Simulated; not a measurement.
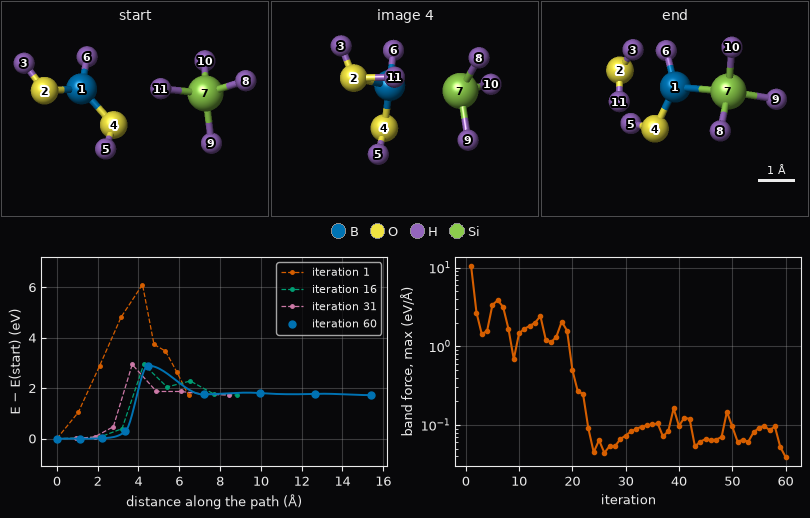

A search for the minimum-energy path of BSiH₇O₂, made up at the start of BH₃O₂ and SiH$_{4}$ by the nudged elastic band. Images are numbered from 0 (start) to 8 (end). The plot follows the band through its iterations. The picture is a ball-and-stick view, seen at a tilt.

Computed with an electronic-structure code, RKS B3LYP-D4/6-31G*. Run with 7 movable images; climbing image; force threshold 0.05 eV/Å; iteration limit 60; starting path through a guess of the saddle point.

Question: Did the band converge, and can the barrier be trusted?

Answer: The run is converged, with reservations. The band converged in 60 iterations. The largest component of the band force went from 10 to 0.039 eV/Å. The climbing image converged on the top of the path. Its vibrational analysis gives one imaginary mode (1363i cm⁻¹), as a transition state must have. The first iteration put the highest image at 6.11 eV. The energy climbs by 2.90 eV to image 4 and then falls by 1.17 eV, so the end point sits at +1.73 eV.

Limits of the set-up: the start holds two separate molecules, 3.0 Å apart at their closest, whose relative position is a soft coordinate.

Wall time of the runs: B3LYP-D4/6-31G* vibrational analysis, 72 s; B3LYP-D4/6-31G* path search (11 atoms), 10 min. They ran on 2 threads of Arm Neoverse V2. Launch command: `dft run input.yaml --threads 2 --pin off --max-ram 3072MiB --backend cpu --events-out ev --progress --plain --runs-dir out`. This isn't a like-for-like benchmark. The hosts were shared, and the program was a development build.
